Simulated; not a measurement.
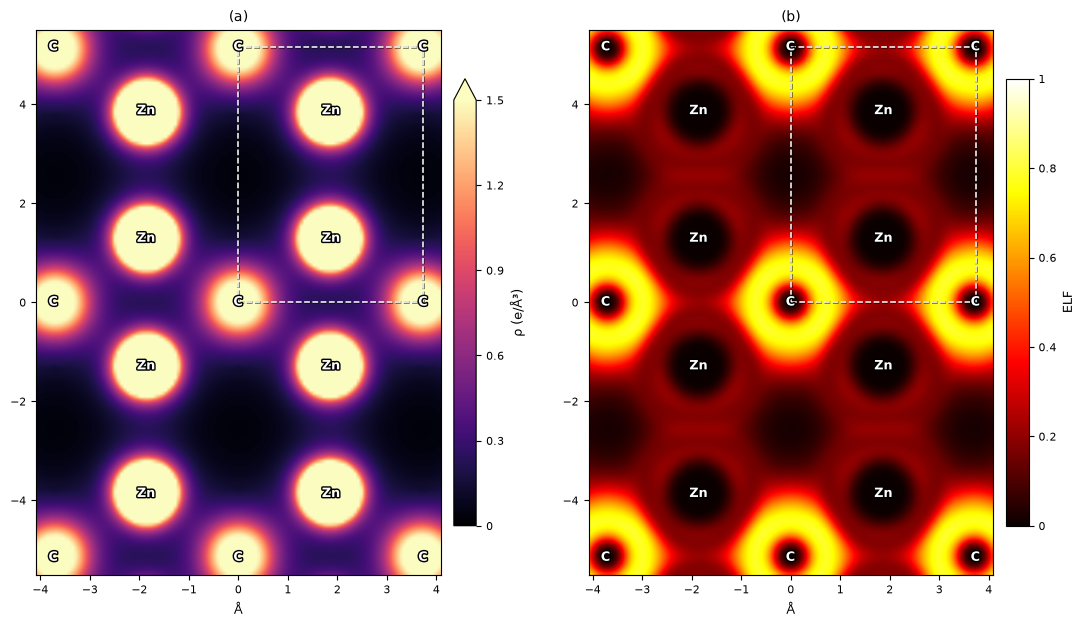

Zn2C. (a) valence pseudo-density; (b) ELF on the (010) plane of the conventional cell.

Space group I4/mmm; started from the antifluorite prototype, which need not be the ambient phase; changed on purpose from its base cell (biaxial xy strain +2.5%); computed pressure about −2 GPa in this cell.

All numbers below come from an electronic-structure code, DFT, PBE, plane waves, PAW.

Core electrons are frozen (PAW), and the valence fields are smoothed inside the atomic spheres.

Read the bonding off the picture.

Answer. The plane passes through C and Zn nuclei. Zn–C (2.27 Å): ρ at the midpoint is about 0.4 e/Å³; the ELF peaks at about 0.80 in the valence shell of C, 0.7 Å from its nucleus, and is about 0.35 at the midpoint. Between the atoms the lowest density in this plane is 0.03 e/Å³.

Cost: the PBE single point behind this (3 atoms in its input) needed 2.3 s (wall time) on 4 threads (processor not recorded). The program was a development build.
